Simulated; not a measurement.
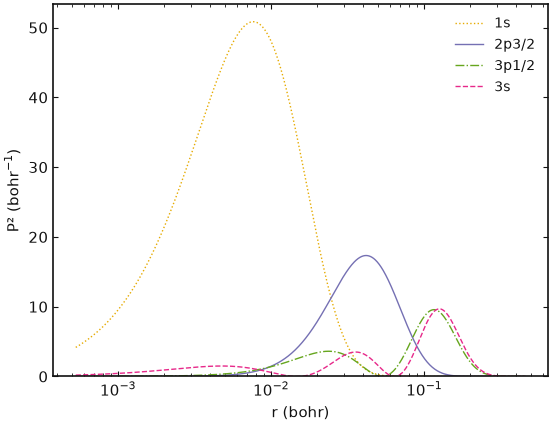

The americium ion Am⁷⁸⁺; electrons: [Ne] 3s2 3p5 (3p1/2: 2, 3p3/2: 3). Level of theory: Dirac Kohn-Sham, PBE, spin-unpolarised, spherical densities, point nucleus. Computed with the in-house radial solver.

The plot shows the radial probability densities P² (large components) of 3s, 3p1/2, 1s and 2p3/2.

Question: Describe it and give its main numbers.

Answer: 1s: outer maximum at 0.00764 bohr, ⟨r⟩ = 0.0130 bohr, 0 nodes, eigenvalue −132.5 keV; 2p3/2: outer maximum at 0.0417 bohr, ⟨r⟩ = 0.0533 bohr, 0 nodes, eigenvalue −25.28 keV; 3p1/2: outer maximum at 0.116 bohr, ⟨r⟩ = 0.123 bohr, 1 node, eigenvalue −11.82 keV; 3s: outer maximum at 0.126 bohr, ⟨r⟩ = 0.132 bohr, 2 nodes, eigenvalue −12.10 keV.

The run behind this took 0.08 s of wall time on one thread (processor not recorded).
